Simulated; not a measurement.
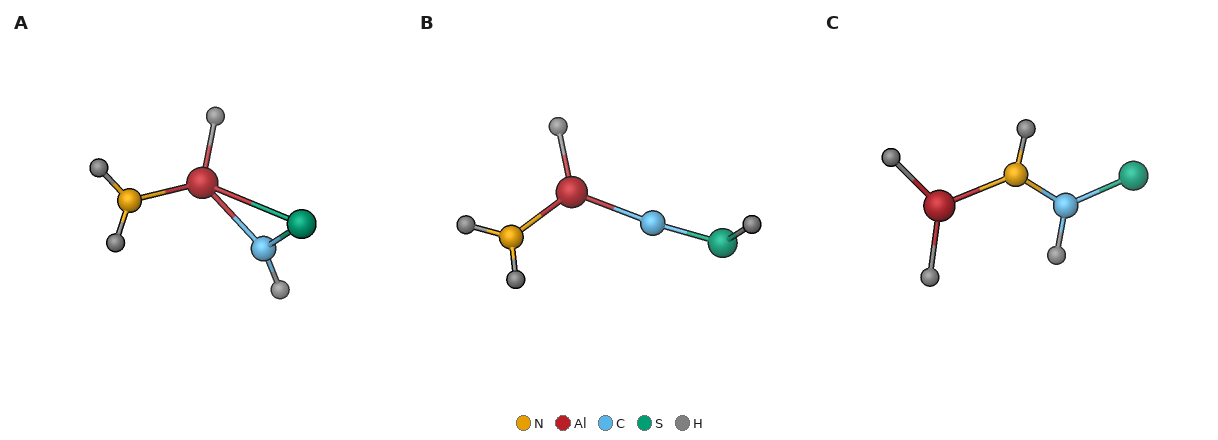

3 stationary structures of one formula. Geometries: PBE-D4/def2-SVP. Electronic energies: PBE-D4/def2-SVP, without zero-point energy. No frequency run is at hand to confirm each as a minimum. Each is one conformer, not always the lowest.

Rank them by energy, lowest first.

Answer. C is lowest (Cs); A lies 37.6 kJ/mol above it (C1), B lies 212.1 kJ/mol above it (C1).

Timing: 3 timed runs behind this (inputs of 8 atoms) needed 24 to 41 s of wall time each, on 2 threads of Arm Neoverse V2. The hosts were shared with other jobs. The program was a development build.
